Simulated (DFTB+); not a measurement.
Run report: C2H6Cl2OSi2, geometry relaxation (part 3 of 3)

Continued. System: C2H6Cl2OSi2, SMILES C=C[SiH](Cl)[SiH](O)Cl. Method: GFN1-xTB, R-SCC, dispersion built in (DFTB+ 25.1). The geometry: force field. The settings are looser than a standard set-up, so the numbers are not reference values.

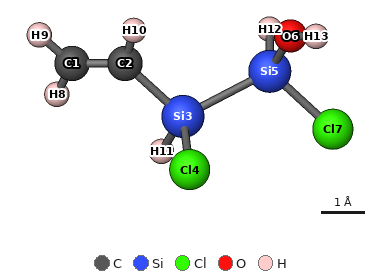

Fig. 1: The geometry at step 10 of the log (ball-and-stick view, seen at a tilt; atoms are numbered from 1 in the order of the input).

### Trajectory as extended XYZ, continued
```
13
Properties=species:S:1:pos:R:3 step=2 energy=-668.14885
C    -1.7173   -2.1179   -0.4584
C    -1.1438   -1.0623    0.1233
Si    0.6462   -0.5683   -0.0301
Cl    1.4823   -1.1738    1.7278
Si    0.8890    1.7358   -0.3104
O     0.2318    2.5915    0.9183
Cl    2.8696    2.2679   -0.2884
H    -1.1581   -2.7507   -1.1673
H    -2.7560   -2.3034   -0.2822
H    -1.7215   -0.4406    0.8127
H     1.2801   -1.3466   -1.0913
H     0.3179    2.2142   -1.5644
H     0.8003    2.9194    1.6252
13
Properties=species:S:1:pos:R:3 step=3 energy=-668.19013
C    -1.7218   -2.1100   -0.4594
C    -1.1417   -1.0622    0.1230
Si    0.6691   -0.5699   -0.0196
Cl    1.4821   -1.1719    1.7213
Si    0.8944    1.7424   -0.3114
O     0.2427    2.5873    0.9157
Cl    2.8675    2.2652   -0.2931
H    -1.1668   -2.7485   -1.1612
H    -2.7586   -2.3150   -0.2867
H    -1.7298   -0.4464    0.8103
H     1.2778   -1.3491   -1.0903
H     0.3174    2.2196   -1.5616
H     0.7881    2.9238    1.6278
13
Properties=species:S:1:pos:R:3 step=4 energy=-668.22727
C    -1.7243   -2.1023   -0.4637
C    -1.1344   -1.0590    0.1234
Si    0.6906   -0.5688   -0.0114
Cl    1.4865   -1.1721    1.7200
Si    0.9017    1.7452   -0.3173
O     0.2547    2.5837    0.9146
Cl    2.8689    2.2626   -0.3006
H    -1.1798   -2.7447   -1.1522
H    -2.7652   -2.3311   -0.2922
H    -1.7412   -0.4542    0.8070
H     1.2755   -1.3536   -1.0897
H     0.3164    2.2279   -1.5574
H     0.7709    2.9316    1.6341
13
Properties=species:S:1:pos:R:3 step=5 energy=-668.26057
C    -1.7268   -2.0923   -0.4675
C    -1.1257   -1.0555    0.1234
Si    0.7069   -0.5650   -0.0075
Cl    1.4964   -1.1749    1.7259
Si    0.9101    1.7443   -0.3263
O     0.2671    2.5798    0.9136
Cl    2.8753    2.2604   -0.3111
H    -1.1942   -2.7416   -1.1434
H    -2.7723   -2.3489   -0.2985
H    -1.7539   -0.4631    0.8029
H     1.2735   -1.3601   -1.0893
H     0.3147    2.2390   -1.5525
H     0.7495    2.9432    1.6450
13
Properties=species:S:1:pos:R:3 step=6 energy=-668.29033
C    -1.7316   -2.0816   -0.4697
C    -1.1182   -1.0514    0.1237
Si    0.7171   -0.5604   -0.0066
Cl    1.5113   -1.1798    1.7371
Si    0.9197    1.7412   -0.3363
O     0.2806    2.5749    0.9117
Cl    2.8871    2.2588   -0.3252
H    -1.2084   -2.7405   -1.1368
H    -2.7775   -2.3661   -0.3053
H    -1.7665   -0.4729    0.7978
H     1.2719   -1.3688   -1.0888
H     0.3120    2.2531   -1.5473
H     0.7230    2.9587    1.6604
13
Properties=species:S:1:pos:R:3 step=7 energy=-668.31367
C    -1.7369   -2.0748   -0.4700
C    -1.1165   -1.0489    0.1242
Si    0.7183   -0.5584   -0.0069
Cl    1.5264   -1.1843    1.7479
Si    0.9288    1.7382   -0.3433
O     0.2931    2.5707    0.9104
Cl    2.9012    2.2580   -0.3399
H    -1.2177   -2.7420   -1.1352
H    -2.7787   -2.3762   -0.3102
H    -1.7746   -0.4799    0.7935
H     1.2710   -1.3772   -1.0878
H     0.3092    2.2666   -1.5431
H     0.6968    2.9733    1.6749
13
Properties=species:S:1:pos:R:3 step=8 energy=-668.34015
C    -1.7424   -2.0720   -0.4698
C    -1.1205   -1.0479    0.1248
Si    0.7127   -0.5603   -0.0064
Cl    1.5441   -1.1886    1.7583
Si    0.9404    1.7363   -0.3483
O     0.3086    2.5661    0.9096
Cl    2.9201    2.2572   -0.3593
H    -1.2245   -2.7454   -1.1376
H    -2.7767   -2.3810   -0.3138
H    -1.7807   -0.4849    0.7899
H     1.2703   -1.3873   -1.0853
H     0.3058    2.2829   -1.5385
H     0.6635    2.9902    1.6911
13
Properties=species:S:1:pos:R:3 step=9 energy=-668.37067
C    -1.7466   -2.0750   -0.4704
C    -1.1304   -1.0496    0.1250
Si    0.7018   -0.5671   -0.0035
Cl    1.5633   -1.1917    1.7653
Si    0.9555    1.7367   -0.3509
O     0.3282    2.5614    0.9102
Cl    2.9429    2.2558   -0.3847
H    -1.2287   -2.7505   -1.1440
H    -2.7731   -2.3801   -0.3157
H    -1.7854   -0.4866    0.7879
H     1.2693   -1.3990   -1.0801
H     0.3025    2.3018   -1.5323
H     0.6212    3.0090    1.7079
13
Properties=species:S:1:pos:R:3 step=10 energy=-668.40425
C    -1.7476   -2.0838   -0.4725
C    -1.1438   -1.0542    0.1245
Si    0.6901   -0.5780    0.0028
Cl    1.5803   -1.1922    1.7652
Si    0.9730    1.7402   -0.3504
O     0.3506    2.5578    0.9132
Cl    2.9655    2.2533   -0.4139
H    -1.2295   -2.7560   -1.1536
H    -2.7704   -2.3740   -0.3154
H    -1.7894   -0.4844    0.7887
H     1.2674   -1.4109   -1.0719
H     0.3006    2.3208   -1.5240
H     0.5737    3.0266    1.7221
13
Properties=species:S:1:pos:R:3 step=11 energy=-668.43993
C    -1.7456   -2.0964   -0.4764
C    -1.1563   -1.0606    0.1240
Si    0.6834   -0.5900    0.0126
Cl    1.5924   -1.1896    1.7561
Si    0.9916    1.7461   -0.3475
O     0.3751    2.5558    0.9190
Cl    2.9842    2.2490   -0.4452
H    -1.2278   -2.7610   -1.1643
H    -2.7716   -2.3658   -0.3136
H    -1.7939   -0.4796    0.7916
H     1.2638   -1.4221   -1.0606
H     0.3015    2.3380   -1.5128
H     0.5239    3.0414    1.7318
13
Properties=species:S:1:pos:R:3 step=12 energy=-668.46733
C    -1.7432   -2.1060   -0.4806
C    -1.1616   -1.0659    0.1244
Si    0.6863   -0.5971    0.0226
Cl    1.5993   -1.1856    1.7426
Si    1.0077    1.7516   -0.3450
O     0.3990    2.5549    0.9259
Cl    2.9959    2.2431   -0.4742
H    -1.2268   -2.7639   -1.1718
H    -2.7776   -2.3618   -0.3127
H    -1.8003   -0.4768    0.7940
H     1.2587   -1.4317   -1.0486
H     0.3055    2.3515   -1.4992
H     0.4780    3.0527    1.7375
13
Properties=species:S:1:pos:R:3 step=13 energy=-668.48492
C    -1.7424   -2.1098   -0.4827
C    -1.1604   -1.0690    0.1257
Si    0.6920   -0.5966    0.0271
Cl    1.6038   -1.1827    1.7324
Si    1.0186    1.7537   -0.3436
O     0.4190    2.5552    0.9331
Cl    3.0020    2.2373   -0.4974
H    -1.2268   -2.7652   -1.1757
H    -2.7846   -2.3616   -0.3135
H    -1.8062   -0.4776    0.7941
H     1.2535   -1.4390   -1.0384
H     0.3112    2.3604   -1.4861
H     0.4414    3.0600    1.7398
13
Properties=species:S:1:pos:R:3 step=14 energy=-668.50346
C    -1.7433   -2.1111   -0.4839
C    -1.1562   -1.0723    0.1284
Si    0.6980   -0.5902    0.0278
Cl    1.6124   -1.1806    1.7239
Si    1.0314    1.7539   -0.3418
O     0.4478    2.5551    0.9425
Cl    3.0105    2.2287   -0.5301
H    -1.2284   -2.7661   -1.1789
H    -2.7930   -2.3635   -0.3164
H    -1.8138   -0.4823    0.7916
H     1.2461   -1.4499   -1.0252
H     0.3200    2.3723   -1.4671
H     0.3894    3.0709    1.7441
13
Properties=species:S:1:pos:R:3 step=15 energy=-668.50947
C    -1.7414   -2.1128   -0.4814
C    -1.1461   -1.0775    0.1330
Si    0.6994   -0.5715    0.0173
Cl    1.6104   -1.1761    1.7107
Si    1.0338    1.7507   -0.3322
O     0.4723    2.5625    0.9611
Cl    3.0053    2.2172   -0.5585
H    -1.2214   -2.7646   -1.1819
H    -2.8019   -2.3579   -0.3179
H    -1.8130   -0.4869    0.7887
H     1.2366   -1.4557   -1.0099
H     0.3380    2.3712   -1.4443
H     0.3489    3.0664    1.7302
13
Properties=species:S:1:pos:R:3 step=16 energy=-668.52029
C    -1.7450   -2.1124   -0.4818
C    -1.1446   -1.0815    0.1362
Si    0.6991   -0.5626    0.0147
Cl    1.6276   -1.1756    1.7080
Si    1.0512    1.7505   -0.3276
O     0.5136    2.5590    0.9701
Cl    3.0215    2.2057   -0.6047
H    -1.2260   -2.7654   -1.1846
H    -2.8060   -2.3596   -0.3236
H    -1.8204   -0.4959    0.7833
H     1.2279   -1.4721   -0.9949
H     0.3478    2.3901   -1.4211
H     0.2746    3.0847    1.7409
13
Properties=species:S:1:pos:R:3 step=17 energy=-668.53238
C    -1.7446   -2.1101   -0.4810
C    -1.1491   -1.0775    0.1332
Si    0.6942   -0.5702    0.0153
Cl    1.6192   -1.1776    1.7170
Si    1.0389    1.7511   -0.3291
O     0.4846    2.5578    0.9590
Cl    3.0129    2.2139   -0.5717
H    -1.2260   -2.7638   -1.1797
H    -2.7961   -2.3589   -0.3214
H    -1.8131   -0.4921    0.7855
H     1.2355   -1.4614   -1.0093
H     0.3379    2.3789   -1.4413
H     0.3270    3.0747    1.7384
13
Properties=species:S:1:pos:R:3 step=18 energy=-668.53551
C    -1.7444   -2.1099   -0.4804
C    -1.1485   -1.0785    0.1335
Si    0.6921   -0.5675    0.0134
Cl    1.6193   -1.1764    1.7158
Si    1.0396    1.7511   -0.3256
O     0.4905    2.5581    0.9620
Cl    3.0124    2.2106   -0.5786
H    -1.2255   -2.7627   -1.1789
H    -2.7946   -2.3568   -0.3225
H    -1.8116   -0.4939    0.7848
H     1.2337   -1.4629   -1.0076
H     0.3411    2.3791   -1.4378
H     0.3170    3.0745    1.7370
```

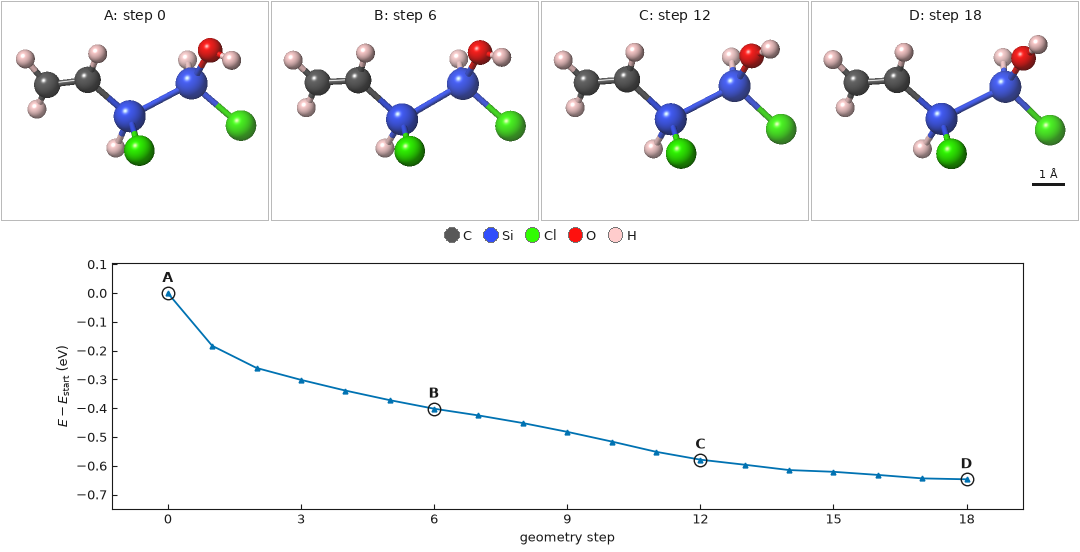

Fig. 2: Frames of the relaxation (ball-and-stick view, seen at a tilt) above the curves, on which the letters mark them (steps are counted from 0).

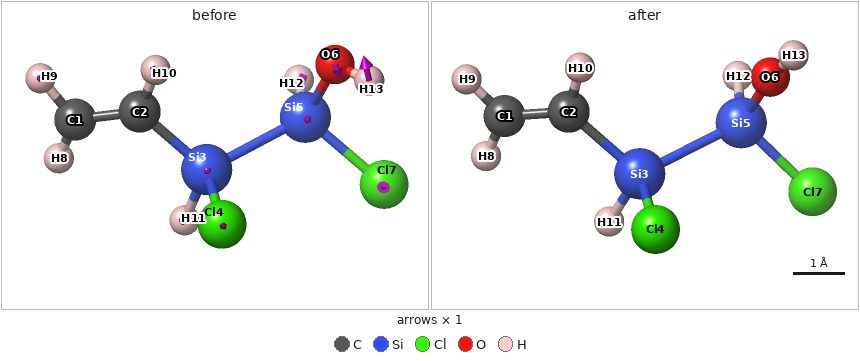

Fig. 3: Before (left) and after (right) the relaxation, at one scale (ball-and-stick view, seen at a tilt). The pink arrows give the displacements, at true length. H13 moves most after the best rigid fit: 0.53 Å. By element the largest moves are H 0.53 Å, Cl 0.33 Å, O 0.27 Å, Si 0.16 Å, C 0.07 Å. Distances before and after: C2–Si3 1.812 → 1.914 Å, Si5–O6 1.688 → 1.616 Å, Si3–Cl4 2.102 → 2.032 Å, Si3–Si5 2.308 → 2.369 Å. Among the angles that change: Si5–O6–H13 117.4° → 170.6°, C2–Si3–H11 111.6° → 103.7°, C2–C1–H9 114.8° → 122.4°. The energy falls by 0.647 eV in 18 geometry steps. (Atoms are counted from 1 in the order of the input.)

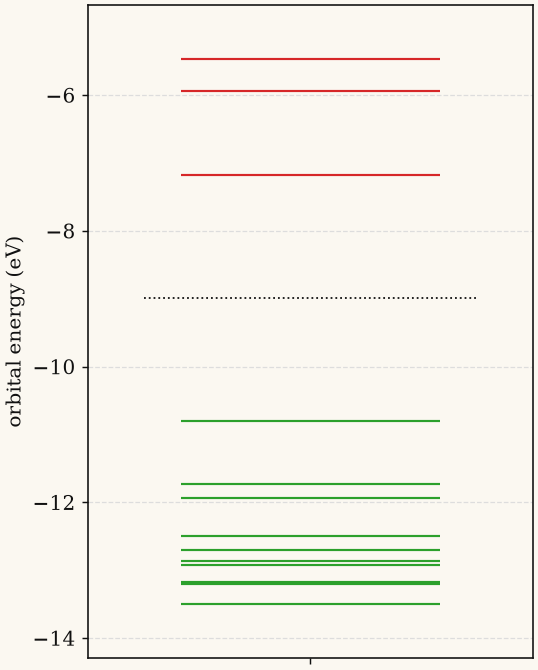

Fig. 4: Orbital energies near the frontier; the dotted line parts filled from empty levels, and levels within 0.02 eV of each other stand side by side. Highest filled −10.79 eV, lowest empty −7.17 eV, 3.62 eV apart.

This output came from the following input.

### The input (dftb_in.hsd)
```
Geometry = xyzFormat {
  <<< "mol.xyz"
}

Driver = GeometryOptimisation {
  Optimiser = Rational {}
  MaxSteps = 200
  Convergence = {
    GradElem = 0.003
  }
  AppendGeometries = Yes
}

Hamiltonian = xTB {
  Method = "GFN1-xTB"
  SCCTolerance = 1e-08
}

Analysis = {
  PrintForces = Yes
}

Options = {
  WriteResultsTag = Yes
}

InputVersion = 25.1
```

### File mol.xyz
```
13

C     -1.677500    -2.137800    -0.474600
C     -1.137100    -1.059900     0.122300
Si     0.595700    -0.561100    -0.051900
Cl     1.488500    -1.180200     1.747000
Si     0.882200     1.712700    -0.321900
O      0.221700     2.611300     0.945600
Cl     2.878700     2.273600    -0.282600
H     -1.155700    -2.744800    -1.165200
H     -2.773900    -2.289600    -0.271700
H     -1.711300    -0.429500     0.818600
H      1.284800    -1.345200    -1.094300
H      0.318800     2.207100    -1.567200
H      0.805600     2.908700     1.610700
```

Launched with:
```bash
dftb+ > dftb.out
```

### Summary

- outcome: converged
- Mermin free energy: −24.568227 hartree
- basis functions: 60
- largest force: 0.166 eV/Å
- HOMO: −10.79 eV
- LUMO: −7.17 eV
- dipole moment: 3.03 D
- hardware: 1 thread of Intel Xeon (Sapphire Rapids), 16 GiB of memory available, shared host
- wall time: 1.1 s
- peak memory: 0.071 GiB

### Notes

Settings noted for this run: gtol. These settings are looser than, or depart from, a standard set-up, so the numbers are not reference values for this system.
